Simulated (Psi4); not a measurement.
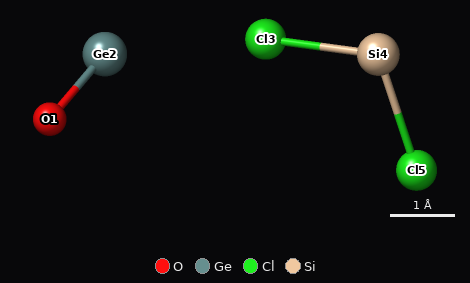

**Figure 1.** The input geometry (ball-and-stick view, seen at a tilt; atoms are numbered from 1 in the order of the input). Sticks mark near contacts.

**Interaction calculation, with input and output: GeSiCl₂O (part 1 of 2)**

- system: GeSiCl₂O, SMILES [O]=[Ge].Cl[Si]Cl
- method: r2SCAN-3c/def2-mTZVPP, RKS (Psi4 1.11)

The geometry comes from this level: GFN2-xTB.

**The program's output**
```
Psi4 1.11 release

  //>>>>>>>>>>>>>>>>>>>>>>>>>>>>>>>>>>>//
  //   ManyBody Setup: N-Body Levels 2 //
  //<<<<<<<<<<<<<<<<<<<<<<<<<<<<<<<<<<<//

    Model chemistry "(auto)" (§A):          3
        Number of 1-body computations:      2 (nocp: 2, cp: 0, vmfc_compute: 0)
        Number of 2-body computations:      1 (nocp: 1, cp: 0, vmfc_compute: 0)

    -----------------------------------------------------------------------
                               Psi4 1.11 release

    h
    h
    h

    -----------------------------------------------------------------------

    Memory:     1.5 GiB
    Threads:    1
                ecpint, einsums, f̶o̶r̶t̶e̶, gauxc, gcp, g̶d̶m̶a̶, geometric, g̶p̶u̶_̶d̶f̶c̶c̶,
                i̶n̶t̶e̶g̶r̶a̶t̶o̶r̶x̶x̶, i̶p̶i̶, libefp, m̶d̶i̶, m̶p̶2̶d̶, m̶r̶c̶c̶, ooo,
                o̶p̶e̶n̶f̶e̶r̶m̶i̶o̶n̶p̶s̶i̶4̶, pcmsolver, p̶s̶i̶4̶f̶o̶c̶k̶c̶i̶, p̶s̶i̶x̶a̶s̶,
                p̶y̶e̶i̶n̶s̶u̶m̶s̶, r̶e̶s̶p̶, s̶i̶m̶i̶n̶t̶, s̶n̶s̶m̶p̶2̶,
                v̶2̶r̶d̶m̶_̶c̶a̶s̶s̶c̶f̶

   => Loading Basis Set <=

    Name: DEF2-MTZVPP
    Role: ORBITAL
    Keyword: BASIS

   => R2SCAN3C: Empirical Dispersion <=

        a1 =       0.420000
        a2 =       5.650000
       alp =      16.000000
        s6 =       1.000000
        s8 =       0.000000
        s9 =       2.000000
        ga =       2.000000
        gc =       1.000000
        wf =       6.000000

         ---------------------------------------------------------
                                   SCF
                              RKS Reference
                        1 Threads,   1525 MiB Core
         ---------------------------------------------------------

  ==> Geometry <==

    Molecular point group: c1
    Full point group: C1

    Geometry (in Bohr), charge = 0, multiplicity = 1:

       Center              X                  Y                   Z               Mass
    ------------   -----------------  -----------------  -----------------  -----------------
         O            4.024455243081    -3.770986277874    -0.529765822011    15.994914619570
         GE           2.666989378120    -3.278107909832     2.095328327908    73.921177761000

  Running in c1 symmetry.

  Rotational constants: A =      0.51481  B =      0.02982  C =      0.02819 [cm^-1]
  Rotational constants: A =  15433.50232  B =    893.98863  C =    845.03955 [MHz]
  Nuclear repulsion =   85.443712670566413

  Charge       = 0
  Multiplicity = 1
  Electrons    = 40
  Nalpha       = 20
  Nbeta        = 20

  ==> Algorithm <==

  SCF Algorithm Type is DF.
  DIIS enabled.
  MOM disabled.
  Fractional occupation disabled.
  Guess Type is SAD.
  Energy threshold   = 1.00e-06
  Density threshold  = 1.00e-06
  Integral threshold = 1.00e-12

  ==> Primary Basis <==

  Basis Set: DEF2-MTZVPP
    Blend: DEF2-MTZVPP
    Number of shells: 24
    Number of basis functions: 60
    Number of Cartesian functions: 65
    Spherical Harmonics?: true
    Max angular momentum: 2

  ==> DFT Potential <==

   => LibXC <=

    Version 7.1.2

   => Composite Functional: R2SCAN3C <=

    Deriv               =              1
    GGA                 =           TRUE
    Meta                =           TRUE

    Exchange Hybrid     =          FALSE
    MP2 Hybrid          =          FALSE

   => Exchange Functionals <=

    1.0000   XC_MGGA_X_R2SCAN

   => Correlation Functionals <=

    1.0000   XC_MGGA_C_R2SCAN

   => LibXC Density Thresholds  <==

    XC_MGGA_C_R2SCAN:  1.00E-15
    XC_MGGA_X_R2SCAN:  1.00E-11

   => Molecular Quadrature <=

    Radial Scheme          =       TREUTLER
    Pruning Scheme         =           NONE
    Nuclear Scheme         =       TREUTLER

    Blocking Scheme        =         OCTREE
    BS radius alpha        =              1
    Pruning alpha          =              1
    Radial Points          =             75
    Spherical Points       =            302
    Total Points           =          42413
    Total Blocks           =            388
    Max Points             =            255
    Max Functions          =             59
    Weights Tolerance      =       1.00E-15

   => Loading Basis Set <=

    Name: (DEF2-MTZVPP AUX)
    Role: JKFIT
    Keyword: DF_BASIS_SCF

  ==> Integral Setup <==

  DFHelper Memory: AOs need 0.011 GiB; user supplied 0.962 GiB.
  SCF_SUBTYPE=INCORE selected. In-core MEM_DF algorithm will be used.
  Using in-core AOs.

  ==> MemDFJK: Density-Fitted J/K Matrices <==

    J tasked:                   Yes
    K tasked:                    No
    wK tasked:                   No
    Memory [MiB]:               985
    Algorithm:                 Core
    Schwarz Cutoff:           1E-12
    Mask sparsity (%):       0.5556
    Fitting Condition:        1E-10

   => Auxiliary Basis Set <=

  Basis Set: (DEF2-MTZVPP AUX)
    Blend: DEF2-UNIVERSAL-JKFIT
    Number of shells: 85
    Number of basis functions: 343
    Number of Cartesian functions: 464
    Spherical Harmonics?: true
    Max angular momentum: 5

  Cached 100.0% of DFT collocation blocks in 0.155 [GiB].

  Minimum eigenvalue in the overlap matrix is 5.5976883707E-03.
  Reciprocal condition number of the overlap matrix is 1.3661952617E-03.
    Using symmetric orthogonalization.

  ==> Pre-Iterations <==

  SCF Guess: Superposition of Atomic Densities via on-the-fly atomic UHF (no occupation information).

   -------------------------
    Irrep   Nso     Nmo
   -------------------------
     A         60      60
   -------------------------
    Total      60      60
   -------------------------

  ==> Iterations <==

                           Total Energy        Delta E     RMS |[F,P]|

   @DF-RKS iter SAD: -2148.84172180842688   -2.14884e+03   0.00000e+00
   @DF-RKS iter   1: -2150.85335145643967   -2.01163e+00   4.88131e-02 DIIS/ADIIS
   @DF-RKS iter   2: -2146.85403649805539    3.99931e+00   1.02731e-01 ADIIS
   @DF-RKS iter   3: -2151.98428621881612   -5.13025e+00   2.12958e-02 DIIS/ADIIS
   @DF-RKS iter   4: -2151.30079178715914    6.83494e-01   2.35883e-02 DIIS/ADIIS
   @DF-RKS iter   5: -2152.19887080432500   -8.98079e-01   3.70424e-03 DIIS/ADIIS
   @DF-RKS iter   6: -2152.20724490632665   -8.37410e-03   6.15210e-04 DIIS/ADIIS
   @DF-RKS iter   7: -2152.20782228508187   -5.77379e-04   1.15011e-04 DIIS/ADIIS
   @DF-RKS iter   8: -2152.20784661992639   -2.43348e-05   1.62274e-05 DIIS
   @DF-RKS iter   9: -2152.20784703269828   -4.12772e-07   4.05178e-06 DIIS
   @DF-RKS iter  10: -2152.20784706140148   -2.87032e-08   3.14628e-08 DIIS
  Energy and wave function converged.

  ==> Post-Iterations <==

   Electrons on quadrature grid:
      Ntotal   =   40.0000023643 ; deviation = 2.364e-06

    Orbital Energies [Eh]
    ---------------------

    Doubly Occupied:

       1A   -398.161789     2A    -49.603136     3A    -44.094358
       4A    -44.094358     5A    -44.090424     6A    -18.943527
       7A     -6.176511     8A     -4.330882     9A     -4.330882
      10A     -4.321024    11A     -1.153382    12A     -1.143151
      13A     -1.143151    14A     -1.136779    15A     -1.136779
      16A     -0.884265    17A     -0.427754    18A     -0.295231
      19A     -0.295231    20A     -0.274951

    Virtual:

      21A     -0.093846    22A     -0.093846    23A      0.045190
      24A      0.233943    25A      0.310910    26A      0.310910
      27A      0.384456    28A      0.390771    29A      0.390772
      30A      0.470315    31A      0.470315    32A      0.495860
      33A      0.564018    34A      0.564018    35A      0.614109
      36A      0.635932    37A      0.635932    38A      0.910989
      39A      0.937068    40A      0.937068    41A      1.042139
      42A      2.140108    43A      2.140121    44A      2.152478
      45A      2.195426    46A      2.195426    47A      2.656671
      48A      2.656671    49A      2.702192    50A      2.878802
      51A      2.878862    52A      2.907668    53A      2.907668
      54A      2.950615    55A      3.463791    56A      3.728906
      57A      3.728906    58A      3.995682    59A      5.360653
      60A     43.251414

    Final Occupation by Irrep:
              A
    DOCC [    20 ]
    NA   [    20 ]
    NB   [    20 ]

  @DF-RKS Final Energy: -2152.20784706140148

   => Energetics <=

    Nuclear Repulsion Energy =             85.4437126705664127
    One-Electron Energy =               -3168.8853183962191906
    Two-Electron Energy =                1018.8184316973009800
    DFT Exchange-Correlation Energy =     -87.5859894316133705
    Empirical Dispersion Energy =           0.0013163985630780
    VV10 Nonlocal Energy =                  0.0000000000000000
    Total Energy =                      -2152.2078470614014805

Computation Completed

Properties will be evaluated at   0.000000,   0.000000,   0.000000 [a0]

Properties computed using the SCF density matrix

 Multipole Moments:

 ------------------------------------------------------------------------------------
     Multipole            Electronic (a.u.)      Nuclear  (a.u.)        Total (a.u.)
 ------------------------------------------------------------------------------------

 L = 1.  Multiply by 2.5417464519 to convert [e a0] to [Debye]
 Dipole X            :       -118.0638114          117.5393020           -0.5245094
 Dipole Y            :        135.2577859         -135.0673433            0.1904426
 Dipole Z            :        -61.7980734           62.8123799            1.0143065
 Magnitude           :                                                    1.1576685

 ------------------------------------------------------------------------------------

	total time  =          4 seconds =       0.07 minutes

    Psi4 run time: 0:00:03.68

    -----------------------------------------------------------------------
                               Psi4 1.11 release

    h
    h
    h

    -----------------------------------------------------------------------

    Memory:     1.5 GiB
    Threads:    1
                ecpint, einsums, f̶o̶r̶t̶e̶, gauxc, gcp, g̶d̶m̶a̶, geometric, g̶p̶u̶_̶d̶f̶c̶c̶,
                i̶n̶t̶e̶g̶r̶a̶t̶o̶r̶x̶x̶, i̶p̶i̶, libefp, m̶d̶i̶, m̶p̶2̶d̶, m̶r̶c̶c̶, ooo,
                o̶p̶e̶n̶f̶e̶r̶m̶i̶o̶n̶p̶s̶i̶4̶, pcmsolver, p̶s̶i̶4̶f̶o̶c̶k̶c̶i̶, p̶s̶i̶x̶a̶s̶,
                p̶y̶e̶i̶n̶s̶u̶m̶s̶, r̶e̶s̶p̶, s̶i̶m̶i̶n̶t̶, s̶n̶s̶m̶p̶2̶,
                v̶2̶r̶d̶m̶_̶c̶a̶s̶s̶c̶f̶

  ==> Geometry <==

    Molecular point group: c1
    Full point group: C1

    Geometry (in Bohr), charge = 0, multiplicity = 1:

       Center              X                  Y                   Z               Mass
    ------------   -----------------  -----------------  -----------------  -----------------
         CL          -0.277695254136     1.720746815319     0.853891647049    34.968852682000
         SI          -2.737211600942     4.518297371447    -0.379853848478    27.976926534650
         CL          -5.260732971617     2.478942731376    -2.410232289454    34.968852682000

  Running in c1 symmetry.

  Rotational constants: A =      0.20025  B =      0.03000  C =      0.02620 [cm^-1]
  Rotational constants: A =   6003.24465  B =    899.32758  C =    785.59862 [MHz]
  Nuclear repulsion =  170.961213572652383

  Charge       = 0
  Multiplicity = 1
  Electrons    = 48
  Nalpha       = 24
  Nbeta        = 24

  ==> Primary Basis <==

  Basis Set: DEF2-MTZVPP
    Blend: DEF2-MTZVPP
    Number of shells: 33
    Number of basis functions: 81
    Number of Cartesian functions: 87
    Spherical Harmonics?: true
    Max angular momentum: 2

   => Molecular Quadrature <=

    Radial Scheme          =       TREUTLER
    Pruning Scheme         =           NONE
    Nuclear Scheme         =       TREUTLER

    Blocking Scheme        =         OCTREE
    BS radius alpha        =              1
    Pruning alpha          =              1
    Radial Points          =             75
    Spherical Points       =            302
    Total Points           =          63572
    Total Blocks           =            554
    Max Points             =            255
    Max Functions          =             77
    Weights Tolerance      =       1.00E-15

  ==> Integral Setup <==

  DFHelper Memory: AOs need 0.021 GiB; user supplied 0.825 GiB.
  SCF_SUBTYPE=INCORE selected. In-core MEM_DF algorithm will be used.
  Using in-core AOs.

  ==> MemDFJK: Density-Fitted J/K Matrices <==

    J tasked:                   Yes
    K tasked:                    No
    wK tasked:                   No
    Memory [MiB]:               845
    Algorithm:                 Core
    Schwarz Cutoff:           1E-12
    Mask sparsity (%):       1.9509
    Fitting Condition:        1E-10

   => Auxiliary Basis Set <=

  Basis Set: (DEF2-MTZVPP AUX)
    Blend: DEF2-UNIVERSAL-JKFIT
    Number of shells: 114
    Number of basis functions: 384
    Number of Cartesian functions: 465
    Spherical Harmonics?: true
    Max angular momentum: 4

  Cached 100.0% of DFT collocation blocks in 0.292 [GiB].
```

Timing: the Psi4 run behind this (5 atoms in its input) took 25 s of wall time on one thread of Intel Xeon Platinum 8259CL (Skylake/Cascade Lake). The host was shared with other jobs.
